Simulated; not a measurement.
## Single-point calculation, with input and output: YbSb (part 1 of 2)

- system: YbSb (Pm-3m, 2 atoms in the cell)
- method: DFT, PBE, plane waves, PAW, Ueff = 3 eV on Yb f, spin-polarised

The structure was built on a prototype by a generator; it need not be a known phase. Figures and captions count atoms from 1; the log counts them from 0 in places.

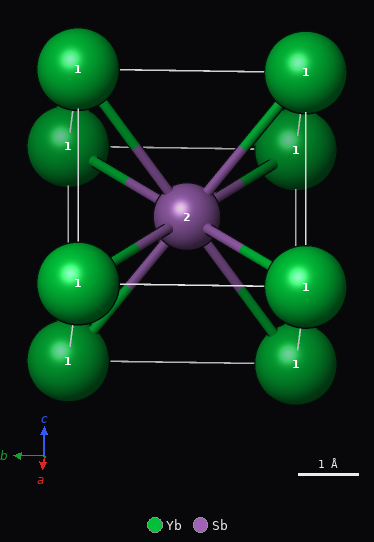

The structure as given in the input (ball-and-stick view of the cell of the calculation, seen at an oblique angle; atoms are numbered from 1 in the order of the input). An atom can appear more than once, as a periodic image.

The input
```yaml
crystal:
  lattice:
    - [3.825188544, 0.0, 0.0]
    - [0.0, 3.825188544, 0.0]
    - [0.0, 0.0, 3.825188544]
  atoms:
    - { symbol: Yb, position: [0.0, 0.0, 0.0], spin: 1.0 }
    - { symbol: Sb, position: [0.5, 0.5, 0.5] }
basis:
  ecutwfc: 420
  ecutrho_ratio: 4
kpoints:
  mp_grid: { grid: [10, 10, 10] }
hamiltonian:
  xc: pbe
  hubbard: { sites: [{ species: Yb, l: f, u_eff: 3.0 }], double_counting: amf }
scf:
  occupations: { method: gaussian, width: 0.05 }
  initial_density: { chi_scale: 0.1 }
output:
  forces: true
  stress: true
  write_density: true
  write_potential: true
  elf: true
  volumetric_format: npy
magnetization:
  spin_polarized: true
```

Run on 2 threads of Intel Xeon (Granite Rapids), 16 GiB of memory available, shared host.

Run as:
```bash
dft run input.yaml --threads 2 --pin off --max-ram 2662MiB --backend cpu --events-out ev --progress --plain --runs-dir out
```

Output
```
Yb: projections on atomic orbitals take those of the free atom [Kr 4d10] 4f14 5s2 5p6 5d0 6s2, of charge +0.00 (hamiltonian.pseudopotentials.projection_atoms); the dataset's partial waves leave at most 1.5e-4 of an orbital's norm unspanned inside its sphere
Sb: projections on atomic orbitals take those of the free atom [Kr] 4d10 5s2 5p3, of charge +0.00 (hamiltonian.pseudopotentials.projection_atoms); the dataset's partial waves leave at most 3.6e-6 of an orbital's norm unspanned inside its sphere
Engine: dft, x86_64-unknown-linux-gnu
Pseudopotentials: kind: paw
Pseudopotential: Yb, paw, valence charge 24, recommended cutoff 420 eV (normal), Yb.paw
Pseudopotential: Sb, paw, valence charge 15, recommended cutoff 420 eV (normal), Sb.paw
Functional definition: PBE
  parameter kappa = 0.804
  parameter beta = 0.06672455060314922
  exchange = pbe_x(kappa = kappa, mu = beta*pi^2/3)
  correlation = pbe_c(beta = beta)
Crystal: 2 atoms, lattice volume = 55.970 Å³
Basis set: ecut = 420 eV, 1045 PW (Γ), exchange–correlation on 54×54×54 points (8 copies of the dense FFT grid, shifted against one another)
Bands: 24, of which v1, the nominal top of the filled ones, is band 20 counted from 1 (19 counted from 0)
Symmetry: 48 space group operations
Space group: Pm-3m (ITA 221), of the structure as read, at distance tolerance 3.8e-5 Å
Magnetic group: BNS 221.92 (UNI 1594), of the structure as read, at distance tolerance 3.8e-5 Å
k-points: 56 of 1000
Non-local potential: Yb, projectors of the file, l = 0: 3, l = 1: 2, l = 2: 2, l = 3: 3
Non-local potential: Sb, projectors of the file, l = 0: 2, l = 1: 2, l = 2: 2, l = 3: 2
PAW form: soft (Blöchl's): semilocal exchange-correlation on the pseudo side does not see the compensation charge
PAW one-centre angular grid: Yb, 590 points (default); XC on 64 Gauss nodes
PAW one-centre angular grid: Sb, 590 points (default); XC on 64 Gauss nodes
Initial density: superposition of atomic densities (chi_scale 0.1, normalization cell)
Starting moments: Σ|m| = 1 μB on 1 of 2 sites
Initial wavefunctions: pseudopotential atomic-orbital guess
Functional: x = pbe(κ = 0.804, μ = 0.2195149727645171), c = pbe(β = 0.06672455060314922)
iter 1 solved again at ethr=1.67e-3 eV; its pass at ethr=3.10e-3 eV (dr2=6.52e-1 eV) is discarded
SCF iter   1: F=—  HF=-20280.998669 eV  |F-HF|=—  |Δ(HF+E_count)|=         —  Δρ=3.61e-2 (↑3.61e-2 ↓1.55e-2)  dr2=6.53e-1  dr2_m=2.90e-1  M=0.376 μB ∫|m|=0.378 μB  β_m=0.30  ethr=1.67e-3  ⟨swp⟩=1.0  Hψ=15031  notcnv=0
preconditioner: auto → Kerker (q_TF=auto, 2.569 Å⁻¹)  [metal: Δε(μ)=0.013 eV  Ē_g=15.584 eV  σ=0.050 eV  W_gap=0.14  n_scr=18 (ndim 8)  ℏωp=30.2 eV  f_vac=0.000  D(μ)=4.43/eV (n_scr^D=56)]
spin=Collinear: Kerker preconditioning applied to the charge; magnetization (m = ρ↑ − ρ↓) channel mixes plain (no charge-response kernel on spin).
SCF iter   2: F=—  HF=-20281.134583 eV  |F-HF|=—  |Δ(HF+E_count)|=   1.36e-1  Δρ=5.60e-2 (↑1.88e-2 ↓5.60e-2)  dr2=7.25e-1  dr2_m=6.74e-1  M=0.051 μB ∫|m|=0.067 μB  β_m=0.30  ethr=1.67e-3  ⟨swp⟩=2.7  Hψ=4273  notcnv=0
SCF iter   3: F=—  HF=-20281.068554 eV  |F-HF|=—  |Δ(HF+E_count)|=   6.60e-2  Δρ=2.14e-2 (↑2.14e-2 ↓1.32e-2)  dr2=7.75e-1  dr2_m=2.02e-2  M=0.370 μB ∫|m|=0.374 μB  β_m=0.30  ethr=1.67e-3  ⟨swp⟩=2.8  Hψ=5265  notcnv=0  defer=39
SCF iter   4: F=—  HF=-20281.069009 eV  |F-HF|=—  |Δ(HF+E_count)|=   4.55e-4  Δρ=3.48e-2 (↑9.59e-3 ↓3.48e-2)  dr2=3.42e-1  dr2_m=2.41e-1  M=0.084 μB ∫|m|=0.094 μB  β_m=0.30  ethr=1.67e-3  ⟨swp⟩=2.6  Hψ=4454  notcnv=0  defer=23
SCF iter   5: F=—  HF=-20281.067613 eV  |F-HF|=—  |Δ(HF+E_count)|=   1.40e-3  Δρ=2.62e-2 (↑5.98e-3 ↓2.62e-2)  dr2=2.32e-1  dr2_m=1.25e-1  M=0.072 μB ∫|m|=0.086 μB  β_m=0.30  ethr=8.76e-4  ⟨swp⟩=1.5  Hψ=3242  notcnv=0  defer=26
SCF iter   6: F=—  HF=-20281.063104 eV  |F-HF|=—  |Δ(HF+E_count)|=   4.51e-3  Δρ=1.92e-2 (↑3.72e-3 ↓1.92e-2)  dr2=1.41e-1  dr2_m=6.42e-2  M=0.065 μB ∫|m|=0.082 μB  β_m=0.30  ethr=5.95e-4  ⟨swp⟩=1.2  Hψ=2722  notcnv=0  defer=26
SCF iter   7: F=—  HF=-20281.052458 eV  |F-HF|=—  |Δ(HF+E_count)|=   1.06e-2  Δρ=4.97e-3 (↑4.40e-3 ↓4.97e-3)  dr2=7.47e-4  dr2_m=1.12e-2  M=0.124 μB ∫|m|=0.126 μB  β_m=0.30  ethr=3.62e-4  ⟨swp⟩=2.3  Hψ=3986  notcnv=0  defer=34
SCF iter   8: F=—  HF=-20281.054128 eV  |F-HF|=—  |Δ(HF+E_count)|=   1.67e-3  Δρ=2.91e-3 (↑2.91e-3 ↓2.79e-3)  dr2=1.07e-4  dr2_m=4.14e-3  M=0.132 μB ∫|m|=0.134 μB  β_m=0.30  ethr=1.91e-6  ⟨swp⟩=2.1  Hψ=5488  notcnv=0  defer=37
SCF iter   9: F=—  HF=-20281.058054 eV  |F-HF|=—  |Δ(HF+E_count)|=   3.93e-3  Δρ=5.71e-3 (↑2.99e-3 ↓5.71e-3)  dr2=3.84e-2  dr2_m=1.21e-3  M=0.192 μB ∫|m|=0.194 μB  β_m=1.00  ethr=2.75e-7  ⟨swp⟩=2.2  Hψ=4920  notcnv=0  defer=37
SCF iter  10: F=—  HF=-20281.062046 eV  |F-HF|=—  |Δ(HF+E_count)|=   3.99e-3  Δρ=9.18e-3 (↑2.91e-3 ↓9.18e-3)  dr2=7.65e-2  dr2_m=5.32e-3  M=0.252 μB ∫|m|=0.254 μB  β_m=1.00  ethr=2.75e-7  ⟨swp⟩=2.6  Hψ=5224  notcnv=0  defer=37
SCF iter  11: F=—  HF=-20281.059320 eV  |F-HF|=—  |Δ(HF+E_count)|=   2.73e-3  Δρ=2.52e-3 (↑2.52e-3 ↓5.28e-4)  dr2=2.26e-3  dr2_m=1.14e-3  M=0.228 μB ∫|m|=0.231 μB  β_m=0.30  ethr=2.75e-7  ⟨swp⟩=3.0  Hψ=6356  notcnv=0  defer=37
SCF iter  12: F=—  HF=-20281.061326 eV  |F-HF|=—  |Δ(HF+E_count)|=   2.01e-3  Δρ=1.31e-3 (↑1.31e-3 ↓2.14e-4)  dr2=1.07e-3  dr2_m=1.73e-4  M=0.237 μB ∫|m|=0.240 μB  β_m=0.30  ethr=2.75e-7  ⟨swp⟩=2.1  Hψ=5775  notcnv=0  defer=28
SCF iter  13: F=—  HF=-20281.070316 eV  |F-HF|=—  |Δ(HF+E_count)|=   8.99e-3  Δρ=1.42e-2 (↑2.34e-3 ↓1.42e-2)  dr2=1.41e-1  dr2_m=1.88e-2  M=0.334 μB ∫|m|=0.337 μB  β_m=1.00  ethr=2.75e-7  ⟨swp⟩=3.0  Hψ=5877  notcnv=0  defer=28
SCF iter  14: F=—  HF=-20281.071746 eV  |F-HF|=—  |Δ(HF+E_count)|=   1.43e-3  Δρ=1.23e-2 (↑5.91e-3 ↓1.23e-2)  dr2=1.77e-1  dr2_m=5.35e-3  M=0.360 μB ∫|m|=0.367 μB  β_m=1.00  ethr=2.75e-7  ⟨swp⟩=3.0  Hψ=6313  notcnv=0  defer=28
SCF iter  15: F=—  HF=-20281.128060 eV  |F-HF|=—  |Δ(HF+E_count)|=   5.63e-2  Δρ=4.12e-2 (↑9.38e-3 ↓4.12e-2)  dr2=1.35e0  dr2_m=1.35e-1  M=0.615 μB ∫|m|=0.621 μB  β_m=1.00  ethr=2.75e-7  ⟨swp⟩=3.0  Hψ=6575  notcnv=0  defer=23
SCF iter  16: F=—  HF=-20281.263732 eV  |F-HF|=—  |Δ(HF+E_count)|=   1.36e-1  Δρ=6.08e-2 (↑2.26e-2 ↓6.08e-2)  dr2=3.73e0  dr2_m=1.92e-1  M=0.884 μB ∫|m|=0.910 μB  β_m=1.00  ethr=2.75e-7  ⟨swp⟩=3.6  Hψ=7792  notcnv=0  defer=23
SCF iter  17: F=—  HF=-20281.472996 eV  |F-HF|=—  |Δ(HF+E_count)|=   2.09e-1  Δρ=5.36e-2 (↑3.97e-2 ↓5.36e-2)  dr2=4.70e0  dr2_m=2.51e-2  M=0.954 μB ∫|m|=1.033 μB  β_m=0.30  ethr=2.75e-7  ⟨swp⟩=3.8  Hψ=8019  notcnv=0  defer=12
Mixer restart at iter 17: flushing history
spin-set hold released at iteration 17 (site moments' squared step at or under half its running peak, from the soft ceiling on): the magnetisation degrees of freedom join the quasi-Newton model from the next iteration; the mixer history was flushed
SCF iter  18: F=—  HF=-20282.047911 eV  |F-HF|=—  |Δ(HF+E_count)|=   5.75e-1  Δρ=1.02e-1 (↑1.65e-2 ↓1.02e-1)  dr2=3.63e0  dr2_m=1.73e0  M=0.031 μB ∫|m|=0.071 μB  β_m=0.16  ethr=2.75e-7  ⟨swp⟩=5.8  Hψ=13029  notcnv=2  defer=10
SCF iter  19: F=—  HF=-20281.126971 eV  |F-HF|=—  |Δ(HF+E_count)|=   9.21e-1  Δρ=6.88e-2 (↑2.10e-2 ↓6.88e-2)  dr2=1.09e0  dr2_m=1.02e0  M=0.183 μB ∫|m|=0.205 μB  β_m=0.36  ethr=2.75e-7  ⟨swp⟩=5.7  Hψ=11702  notcnv=0  defer=42
SCF iter  20: F=—  HF=-20281.108877 eV  |F-HF|=—  |Δ(HF+E_count)|=   1.81e-2  Δρ=4.56e-2 (↑1.49e-2 ↓4.56e-2)  dr2=4.51e-1  dr2_m=4.62e-1  M=0.220 μB ∫|m|=0.235 μB  β_m=0.40  ethr=2.75e-7  ⟨swp⟩=5.7  Hψ=10964  notcnv=0  defer=36
SCF iter  21: F=—  HF=-20281.151958 eV  |F-HF|=—  |Δ(HF+E_count)|=   4.31e-2  Δρ=5.22e-2 (↑1.23e-2 ↓5.22e-2)  dr2=2.19e0  dr2_m=2.13e-1  M=0.757 μB ∫|m|=0.764 μB  β_m=0.51  ethr=2.75e-7  ⟨swp⟩=5.8  Hψ=11515  notcnv=0  defer=36
SCF iter  22: F=—  HF=-20281.120915 eV  |F-HF|=—  |Δ(HF+E_count)|=   3.10e-2  Δρ=4.04e-2 (↑6.65e-3 ↓4.04e-2)  dr2=1.15e0  dr2_m=1.52e-1  M=0.566 μB ∫|m|=0.571 μB  β_m=0.76  ethr=2.75e-7  ⟨swp⟩=3.2  Hψ=7644  notcnv=0  defer=8
SCF iter  23: F=—  HF=-20281.067092 eV  |F-HF|=—  |Δ(HF+E_count)|=   5.38e-2  Δρ=5.59e-3 (↑1.36e-3 ↓5.59e-3)  dr2=1.16e-2  dr2_m=5.99e-3  M=0.299 μB ∫|m|=0.302 μB  β_m=0.67  ethr=2.75e-7  ⟨swp⟩=4.0  Hψ=7949  notcnv=0  defer=8
SCF iter  24: F=—  HF=-20281.070452 eV  |F-HF|=—  |Δ(HF+E_count)|=   3.36e-3  Δρ=1.06e-2 (↑8.55e-4 ↓1.06e-2)  dr2=5.81e-2  dr2_m=1.51e-2  M=0.339 μB ∫|m|=0.342 μB  β_m=0.47  ethr=2.75e-7  ⟨swp⟩=2.5  Hψ=5623  notcnv=0  defer=8  recentre
SCF iter  25: F=—  HF=-20281.069051 eV  |F-HF|=—  |Δ(HF+E_count)|=   1.40e-3  Δρ=1.06e-3 (↑1.06e-3 ↓7.11e-4)  dr2=1.13e-3  dr2_m=3.09e-5  M=0.306 μB ∫|m|=0.309 μB  β_m=0.57  ethr=2.75e-7  ⟨swp⟩=3.2  Hψ=6753  notcnv=0  defer=8
SCF iter  26: F=—  HF=-20281.069729 eV  |F-HF|=—  |Δ(HF+E_count)|=   6.78e-4  Δρ=2.96e-3 (↑1.78e-4 ↓2.96e-3)  dr2=5.08e-3  dr2_m=1.08e-3  M=0.340 μB ∫|m|=0.343 μB  β_m=0.53  ethr=2.75e-7  ⟨swp⟩=2.0  Hψ=5090  notcnv=0  defer=23  recentre
SCF iter  27: F=—  HF=-20281.069503 eV  |F-HF|=—  |Δ(HF+E_count)|=   2.26e-4  Δρ=4.10e-4 (↑2.91e-4 ↓4.10e-4)  dr2=4.41e-5  dr2_m=6.00e-5  M=0.329 μB ∫|m|=0.332 μB  β_m=0.60  ethr=2.75e-7  ⟨swp⟩=2.7  Hψ=5043  notcnv=0  defer=23
SCF iter  28: F=—  HF=-20281.069554 eV  |F-HF|=—  |Δ(HF+E_count)|=   5.07e-5  Δρ=1.13e-4 (↑4.60e-5 ↓1.13e-4)  dr2=8.67e-6  dr2_m=2.74e-6  M=0.334 μB ∫|m|=0.337 μB  β_m=0.73  ethr=1.13e-7  ⟨swp⟩=2.5  Hψ=5268  notcnv=0  defer=23
SCF iter  29: F=—  HF=-20281.069553 eV  |F-HF|=—  |Δ(HF+E_count)|=   3.76e-7  Δρ=3.92e-5 (↑1.90e-5 ↓3.92e-5)  dr2=8.61e-7  dr2_m=3.80e-7  M=0.334 μB ∫|m|=0.337 μB  β_m=0.81  ethr=2.22e-8  ⟨swp⟩=2.1  Hψ=3929  notcnv=0  defer=24
SCF iter  30: F=—  HF=-20281.069553 eV  |F-HF|=—  |Δ(HF+E_count)|=   6.16e-8  Δρ=4.20e-5 (↑3.88e-6 ↓4.20e-5)  dr2=1.01e-6  dr2_m=1.95e-7  M=0.334 μB ∫|m|=0.337 μB  β_m=0.81  ethr=2.21e-9  ⟨swp⟩=2.0  Hψ=4375  notcnv=0  defer=24
SCF iter  31: F=-20281.069553 eV  HF=-20281.069553 eV  |F-HF|=2.44e-9  |Δ(HF+E_count)|=   3.36e-8  Δρ=1.76e-6 (↑1.76e-6 ↓1.25e-6)  dr2=2.96e-9  dr2_m=3.83e-10  M=0.334 μB ∫|m|=0.337 μB  ethr=2.56e-10  ⟨swp⟩=9.9  Hψ=22089  notcnv=0
SCF 1 converged in 31 iterations: F = -20281.069553 eV  dr2 = 2.96e-9
  greatest PAW one-centre occupation: 0.997 electrons in one spin orbital (limit 2), on the Yb atom at site 0 (counted from 0), in its partial waves of l = 0
```

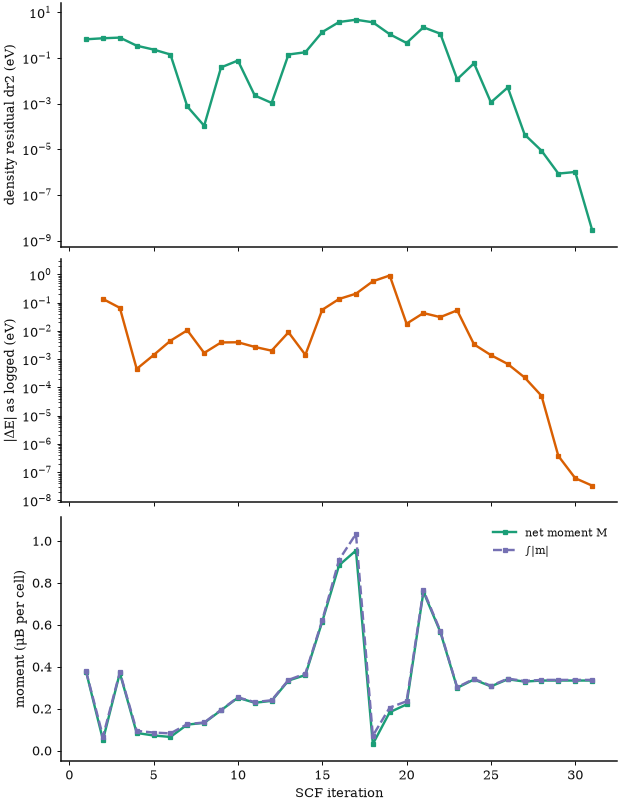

Convergence of the self-consistent field: density residual dr2, size of the energy change and magnetic moment against the SCF iteration. The residual falls unevenly and jumps up by a factor of two or more 7 times on the way down. The net moment goes from 0.4 to 0.3 μB per cell, with excursions between 0.0 and 1.0 on the way.

Cost: the run behind this (2 atoms in its input) took 12 s on 2 threads of Intel Xeon 6975P-C (Granite Rapids). The machine was shared with other jobs. The program was a development build.
